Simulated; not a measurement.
# How many bands does the GW gap of WSeS (2H monolayer (Janus)) need?, part 2 of 2

Aim: see how the G0W0 gap of WSeS (2H monolayer (Janus)) on PBEsol moves with empty bands and screening cutoff, and what each rung costs.

G0W0 on PBEsol, plane waves, PAW; PAW set soft_1. Known limits of the many-body steps: not at the basis limit; coarse mesh for a sheet; no spin-orbit coupling.

So far. Step 5 (942 empty bands, screening to 135 eV): Against the run with 6×6×1 mesh, 512 empty bands, screening to 90 eV, PAW set soft_1 files, the gap moves by +0.019 eV. Step 6 (Changing the k mesh: 3×3×1 mesh, 238 empty bands …): Against the run with 6×6×1 mesh, 238 empty bands, screening to 54 eV, PAW set soft_1 files, the gap moves by −0.06 eV. A band edge is found at another k point on this mesh.

## (7) Changing the k mesh: 9×9×1 mesh, 238 empty bands, screening to 54 eV, PAW set soft_1 files

File input.yaml:

```yaml
crystal:
  lattice:
    - [3.2071974962, 0.0, 0.0]
    - [-1.6035987481, 2.7775145067, 0.0]
    - [0.0, 0.0, 29.7]
  atoms:
    - { symbol: W, position: [0.3333333333, 0.6666666667, 0.5029145149] }
    - { symbol: S, position: [0.6666666667, 0.3333333333, 0.5545391362] }
    - { symbol: Se, position: [0.6666666667, 0.3333333333, 0.4454608638] }
  periodic: [true, true, false]
kpoints:
  mp_grid: { grid: [9, 9, 1] }
hamiltonian:
  xc: pbesol
  pseudopotentials: { kind: paw, paw: { folder: soft_1 }, xc_functional: pbe }
scf:
  occupations: { method: fixed }
gw:
  n_empty_bands: 238
  ecut_chi: 54.0
  qp_bands: [v2, c2]
  qp_kpoints: band_edges
  screening: { model: contour_deformation }
```

Command:

```bash
> dft run input.yaml --threads 8 --pin off --max-ram 17510MiB --backend cpu --events-out ev --progress --plain --runs-dir out
```

Numbers of over 12 decimals in the logs are rounded to 6 here.

Log:

```text
[...]
Crystal: 3 atoms, lattice volume = 264.569 Å³
Basis set: ecut = 420 eV, 5259 PW (Γ)
Bands: 22, of which v1, the nominal top of the filled ones, is band 18 counted from 1 (17 counted from 0)
Symmetry: 6 space group operations
[...]
k-points: 12 of 81 (time reversal used)
[...]
1    20     -2.6026   -13.5743    -3.7636   -18.2086  0.7446    -1.7099    -1.7321  root
[...]
11    17     -7.8102   -19.6772     2.7489   -16.7018  0.7097    -8.0384    -8.0366  root
    11    18     -5.4618   -18.5501     0.5673   -18.0489  0.7450    -5.3957    -5.3956  root
    11    19     -3.6306   -15.7085    -3.3463   -19.9349  0.7442    -2.7319    -2.7506  root
    11    20     -2.3698   -12.4074    -3.9523   -17.1890  0.7451    -1.5194    -1.5405  root
[key lines of the parts left out:]
SCF converged after 11 iterations
Free energy (F): -16568.886945 eV
Fermi energy:    -5.461779 eV
```

It took 90 s on 8 threads of AMD EPYC 9B14 (Zen 4), shared host; peak memory 3.1 GiB; 9.4 min of CPU time.

Numbers from this step:

```
bands summed                                 : 256
plane waves in the screening matrix          : 209
G0W0 gap on the mesh                         : 2.604 eV
k of the valence top                         : 0.3333, 0.3333, 0
k of the conduction bottom                   : 0.1111, 0.2222, 0
starting gap on the mesh                     : 1.831 eV
least direct G0W0 gap on the computed points : 2.645 eV
```

Against the run with 3×3×1 mesh, 238 empty bands, screening to 54 eV, PAW set soft_1 files, the gap moves by +0.17 eV, while the start moved by +0.02 eV. A band edge is found at another k point on this mesh.

## (8) The runs together

Times are wall times on 8 threads of AMD EPYC 9B14 (Zen 4), shared host, good to a factor of about two.

| mesh | files | frequency | bands summed | cutoff (eV) | start (eV) | G0W0 (eV) | time | host memory (GiB) |
| --- | --- | --- | --- | --- | --- | --- | --- | --- |
| 6×6×1 | PAW set soft_1 | contour deformation | 102 | 27 | 1.825 | 2.419 | 8.6 s | 1.2 |
| 6×6×1 | PAW set soft_1 | contour deformation | 256 | 54 | 1.825 | 2.488 | 27 s | 3.0 |
| 6×6×1 | PAW set soft_1 | contour deformation | 530 | 90 | 1.825 | 2.515 | 1.9 min | 7.5 |
| 6×6×1 | PAW set soft_1 | contour deformation | 960 | 135 | 1.825 | 2.534 | 8.1 min | 15 |
| 3×3×1 | PAW set soft_1 | contour deformation | 256 | 54 | 1.808 | 2.430 | 7.3 s | 1.5 |
| 9×9×1 | PAW set soft_1 | contour deformation | 256 | 54 | 1.831 | 2.604 | 90 s | 3.1 |

The parts of the quasiparticle energy at the two band edges (eV; QP = start + Σx + Σc − Vxc):

| run | edge | start | Σx | Σc | Vxc | Z | QP |
| --- | --- | --- | --- | --- | --- | --- | --- |
| 102 bands | valence top | -5.46 | -18.64 | 1.07 | -18.05 | 0.75 | -4.98 |
| 102 bands | conduction bottom | -3.63 | -13.09 | -2.99 | -17.15 | 0.76 | -2.56 |
| 256 bands | valence top | -5.46 | -18.64 | 0.66 | -18.05 | 0.74 | -5.39 |
| 256 bands | conduction bottom | -3.63 | -13.09 | -3.33 | -17.15 | 0.75 | -2.90 |
| 530 bands | valence top | -5.46 | -18.64 | 0.43 | -18.05 | 0.74 | -5.63 |
| 530 bands | conduction bottom | -3.63 | -13.09 | -3.54 | -17.15 | 0.74 | -3.11 |
| 960 bands | valence top | -5.46 | -18.64 | 0.27 | -18.05 | 0.73 | -5.78 |
| 960 bands | conduction bottom | -3.63 | -13.09 | -3.67 | -17.15 | 0.74 | -3.25 |

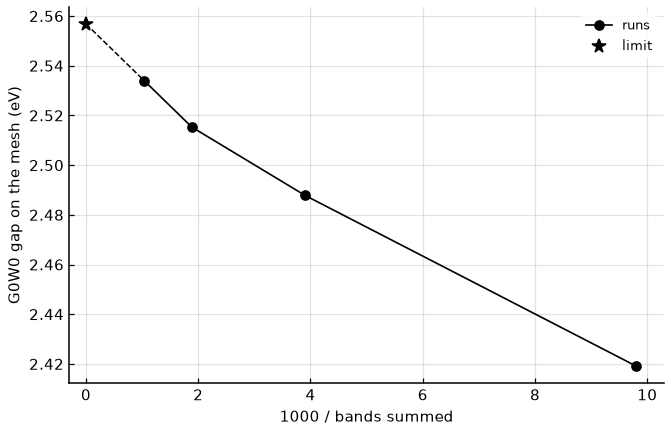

The gap against one over the number of bands; the dashed line carries the two highest rungs to the limit.

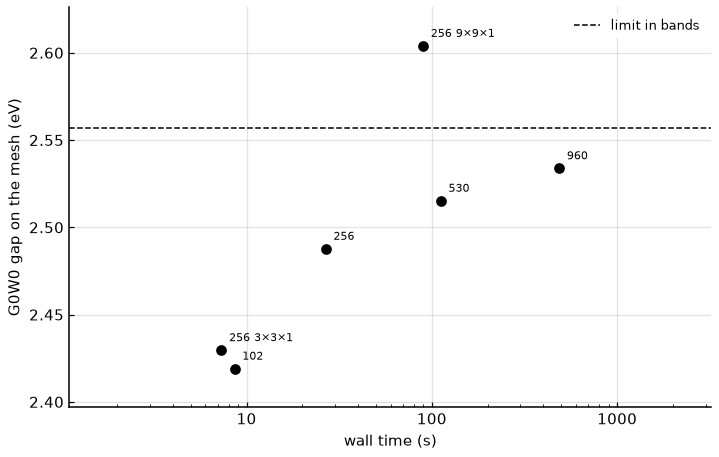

Result against wall time.

## (9) Results

```json
{"102 bands, 27 eV": "2.419 eV", "256 bands, 54 eV": "2.488 eV", "530 bands, 90 eV": "2.515 eV", "960 bands, 135 eV": "2.534 eV", "estimated limit in bands and cutoff": "2.56 eV", "mesh and start": "6×6×1, PBEsol"}
```

**Reading.** A line in one over the bands through the two highest rungs gives 2.56 eV, +0.02 eV from the top rung; the pair below gives 2.54 eV, in fair agreement. The rungs stand 0.14 eV (102 bands), 0.07 eV (256 bands), 0.04 eV (530 bands) and 0.02 eV (960 bands) from it. From 102 to 960 bands the gap moves by +0.11 eV while the time grows 56-fold. Σc changes by −0.80 eV at the valence top and −0.68 eV at the conduction bottom, so the levels themselves move more than the gap between them. On the 3×3×1 mesh in place of 6×6×1 the gap differs by −0.06 eV, of which −0.02 eV is already in the start. On the 9×9×1 mesh in place of 6×6×1 the gap differs by +0.12 eV, of which +0.01 eV is already in the start. The cheapest rung within 0.1 eV of this estimate is that with 256 bands (27 s). The mesh in the plane is coarse for a sheet; gap and any exciton binding can still move on denser ones. The many-body steps are scalar-relativistic: spin-orbit coupling is not in them.

[Paths, hosts, dates, memory and timing lines, banners, echoed tables and standing remarks are left out of the program output.]

[Logs are printed without paths, hosts, clocks, repeated set-up lines and the standing remarks that a program may print on its own settings, such as how far it seeks lower states.]

[Runs of the session that timed out or met a known fault of the program may be left out.]

[Cells called generated may have been cut or substituted from an entry of the Crystallography Open Database or the Materials Project.]

[Hosts, paths, dates, database ids (printed as entryN), source tags and the programs' standing remarks are cut or masked in the printed files.]
